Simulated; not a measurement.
A series of calculations on BH4SF

## 1. Relaxation

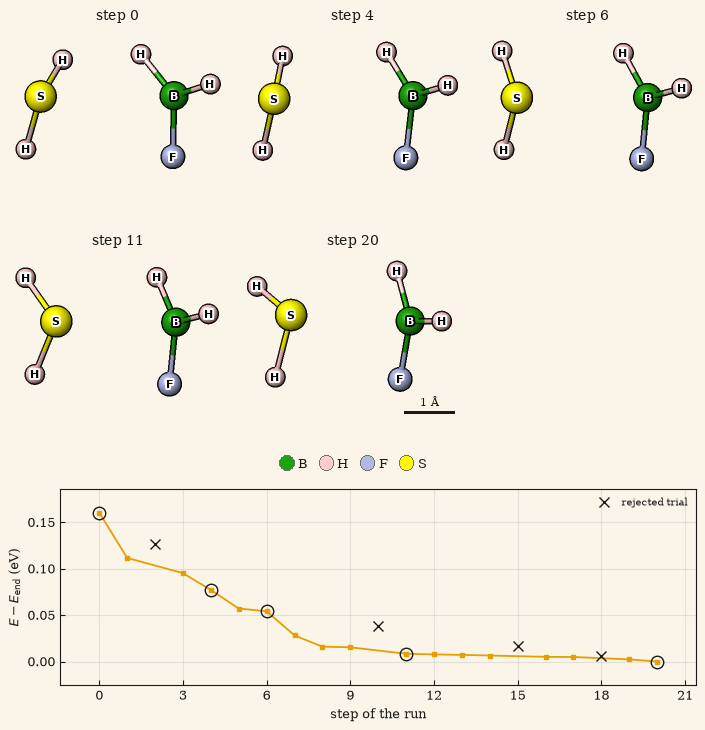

Frames of a relaxation of BH4SF, marked on the history of the run. A ball-and-stick model, seen at a tilt.

The run was meant to prepare an end point of a later path (reaction) calculation, from a guessed geometry; whether the relaxed structure still is that end point isn't judged here.

The calculation used RKS B3LYP/def2-SVP. Set-up: no spin polarisation; force threshold 0.03 eV/Å; at most 50 steps.

**What happens along the run?**

The energy falls by 0.160 eV in 16 accepted moves (20 points after the start). The largest force component goes from 0.74 to 0.014 eV/Å. The line search rejected the trial steps at points 2, 10, 15, 18 of the run, counted from 0. The forces were under the threshold at step 13 (counted from 0), but the run went on from there. The atom that moves furthest after the best rigid fit is an H atom (0.82 Å). By element the largest moves are H 0.82 Å, S 0.37 Å, F 0.18 Å, B 0.04 Å. Some distances before and after: B–S 3.089 → 2.750 Å, H–S 1.382 → 1.353 Å, B–F 1.323 → 1.336 Å. Cost: 47 s on 1 thread of Intel(R) Xeon(R) Platinum 8259CL CPU @ 2.50GHz (Skylake/Cascade Lake), with other jobs on the host, peak memory 0.15 GiB. From step 0 to 4: an H atom moves most (0.32 Å), energy −0.083 eV. From step 4 to 6: an H atom moves most (0.33 Å), energy −0.023 eV. From step 6 to 11: the S atom moves most (0.22 Å), energy −0.046 eV. From step 11 to 20: an H atom moves most (0.29 Å), energy −0.008 eV.

| step | E − E(0), eV | largest force component, eV/Å | note |
| --- | --- | --- | --- |
| 0 | 0.0000 | 0.7445 |  |
| 1 | -0.0488 | 0.4910 |  |
| 2 | -0.0341 | 0.8856 | rejected |
| 3 | -0.0652 | 0.3164 |  |
| 4 | -0.0833 | 0.1417 |  |
| 5 | -0.1033 | 0.2958 |  |
| 6 | -0.1063 | 0.8708 |  |
| 7 | -0.1323 | 0.2383 |  |
| 8 | -0.1444 | 0.2269 |  |
| 9 | -0.1451 | 0.3008 |  |
| 10 | -0.1226 | 0.5836 | rejected |
| 11 | -0.1521 | 0.0815 |  |
| 12 | -0.1527 | 0.0404 |  |
| 13 | -0.1533 | 0.0293 |  |
| 14 | -0.1540 | 0.0385 |  |
| 15 | -0.1442 | 0.5885 | rejected |
| 16 | -0.1554 | 0.0726 |  |
| 17 | -0.1555 | 0.2537 |  |
| 18 | -0.1540 | 0.2438 | rejected |
| 19 | -0.1582 | 0.0562 |  |
| 20 | -0.1604 | 0.0144 |  |

## 2. Relaxation

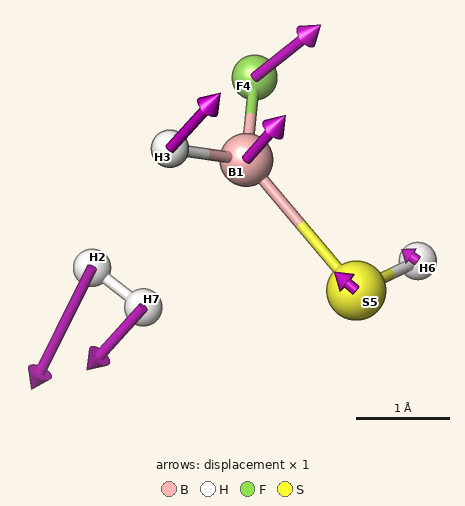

A relaxation of BH$_{4}$SF. The starting structure is drawn; purple arrows show the displacements, at their true length. The two geometries are superimposed by the best rigid fit.

A ball-and-stick model, seen at a tilt.

The run was meant to prepare an end point of a later path (reaction) calculation, from a guessed geometry; whether the relaxed structure still is that end point isn't judged here.

These are results of RKS B3LYP/def2-SVP, not measurements. Settings: no spin polarisation; force threshold 0.03 eV/Å; at most 50 steps.

Which element moves most?

Answer. Hydrogen: up to 1.67 Å, against 1.06 Å for fluorine.

What happened in the run?

Answer. H2 moves most after the best rigid fit: 1.67 Å. Largest moves by element: H 1.67 Å, F 1.06 Å, B 0.74 Å, S 0.32 Å. Among the contacts that change: B1–S5 1.858 → 1.802 Å, H2–H7 0.720 → 0.761 Å, B1–H3 1.198 → 1.204 Å. After 28 accepted moves (33 points after the start) the energy has fallen by 24.4 kJ/mol. Largest force component: 1.7 eV/Å at the start, 0.016 eV/Å at the end. The line search rejected the trial steps at points 11, 14, 17, 31, 32 of the run, counted from 0. The forces were under the threshold at step 13 (counted from 0), but the run went on from there.

Limits of the set-up: the start holds two separate molecules, 2.2 Å apart at their closest, whose relative position is a soft coordinate and is computed without a dispersion correction.

## 3. Path

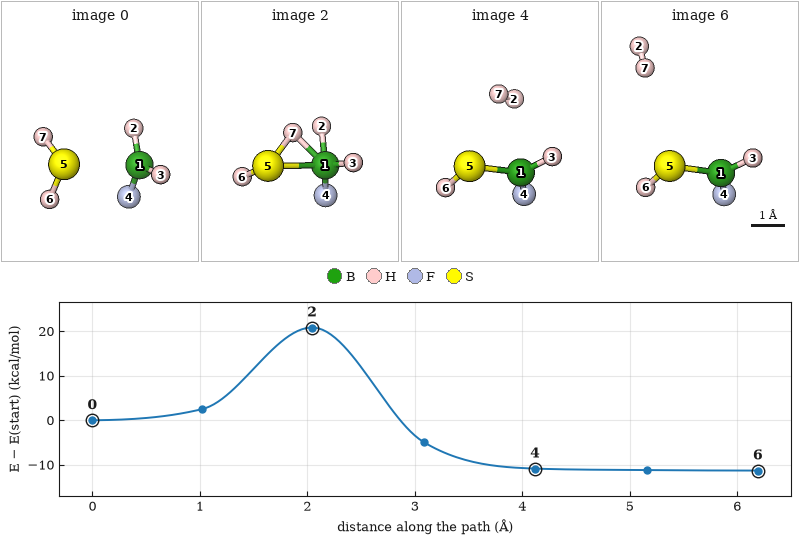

A search for the minimum-energy path of BH$_{4}$SF, made up at the start of BH2F and H₂S by the nudged elastic band. Images are numbered from 0 (start) to 6 (end). Style: ball-and-stick. Shown at a tilt.

Method: RKS B3LYP/def2-SVP. Settings: 5 movable images; climbing image; force threshold 0.03 eV/Å; iteration limit 60; starting path through a guess of the saddle point.

> What happens along the path, and what is the barrier?

Breaking: B1–H2 (1.21 → 1.32 at the top → 4.71 Å), S5–H7 (1.35 → 1.65 at the top → 3.34 Å). Forming: B1–S5 (2.75 → 2.08 at the top → 1.80 Å), H2–H7 (2.98 → 1.08 at the top → 0.76 Å). Forward barrier 20.8 kcal/mol, backward barrier 32.1 kcal/mol, with image 2 at the top; the reaction energy is −11.3 kcal/mol. The band converged in 18 iterations, with a climbing image at the top.

Limits of the set-up: the start holds two separate molecules, 2.7 Å apart at their closest, whose relative position is a soft coordinate and is computed without a dispersion correction.

Cost: 3.1 min on 1 thread of Intel(R) Xeon(R) Platinum 8259CL CPU @ 2.50GHz (Skylake/Cascade Lake), on a shared host, peak memory 0.14 GiB.
